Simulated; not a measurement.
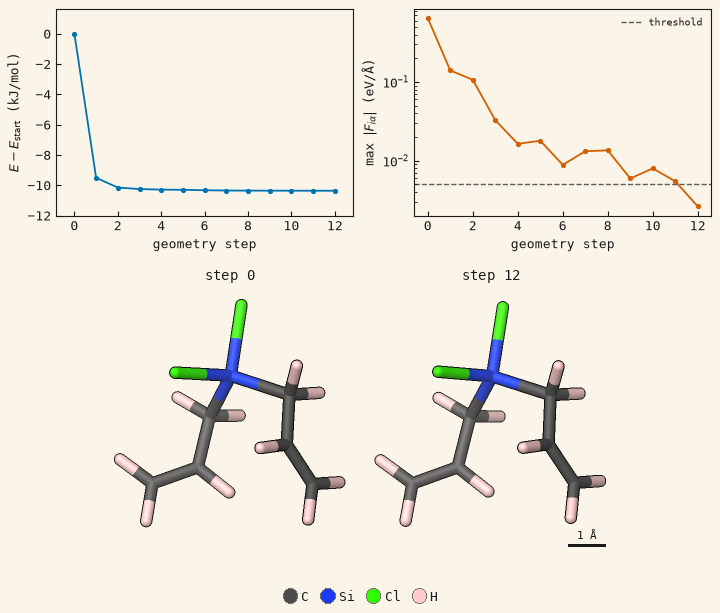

First and last geometry of a relaxation of C6H10Cl2Si, with the history of the run. A stick model, seen at a tilt.

The start comes from PBE-D4/def2-SVP.

The calculation used RKS PBE0-D4/def2-TZVP.

The input:
```yaml
crystal:
  periodic: [false, false, false]
  atoms:
    - {symbol: C, position_ang: [-1.938363, -1.443527, 1.123218]}
    - {symbol: C, position_ang: [-1.841734, -0.172203, 0.691099]}
    - {symbol: C, position_ang: [-1.030574, 0.906721, 1.343415]}
    - {symbol: Si, position_ang: [0.413967, 1.515559, 0.286386]}
    - {symbol: Cl, position_ang: [1.364091, 3.048477, 1.340573]}
    - {symbol: Cl, position_ang: [-0.354359, 2.313395, -1.479580]}
    - {symbol: C, position_ang: [1.715285, 0.216678, -0.151382]}
    - {symbol: C, position_ang: [1.168624, -0.900033, -0.993505]}
    - {symbol: C, position_ang: [1.246591, -0.958636, -2.335599]}
    - {symbol: H, position_ang: [-2.542256, -2.186715, 0.580102]}
    - {symbol: H, position_ang: [-1.425022, -1.784517, 2.038461]}
    - {symbol: H, position_ang: [-2.375004, 0.121105, -0.231166]}
    - {symbol: H, position_ang: [-1.646870, 1.811006, 1.546071]}
    - {symbol: H, position_ang: [-0.607773, 0.573718, 2.316264]}
    - {symbol: H, position_ang: [2.528962, 0.765814, -0.671319]}
    - {symbol: H, position_ang: [2.129994, -0.150970, 0.812290]}
    - {symbol: H, position_ang: [0.623640, -1.693461, -0.453454]}
    - {symbol: H, position_ang: [0.795990, -1.791473, -2.896972]}
    - {symbol: H, position_ang: [1.757010, -0.176238, -2.921402]}
basis:
  gaussian: {orbitals: def2-TZVP}
hamiltonian: {xc: pbe0, dispersion: d4}
relax: {f_tol: 0.005, max_steps: 150}
```

### What do the curves and the structures tell?

It converged. Over 12 geometry steps the energy falls by 10.4 kJ/mol. Largest force component: 0.65 eV/Å at the start, 0.0026 eV/Å at the end. H19 moves most after the best rigid fit: 0.16 Å. Largest moves by element: H 0.16 Å, C 0.08 Å, Cl 0.06 Å, Si 0.03 Å. Some distances before and after: Si4–Cl6 2.085 → 2.052 Å, Si4–Cl5 2.089 → 2.058 Å, C3–Si4 1.891 → 1.869 Å, C1–C2 1.346 → 1.327 Å.

The PBE0-D4/def2-TZVP relaxation behind this (19 atoms in its input) took 41 s (wall time) on one NVIDIA H100 GPU, with 6 threads (processor not recorded). The GPU was shared with other jobs. The program was a development build.
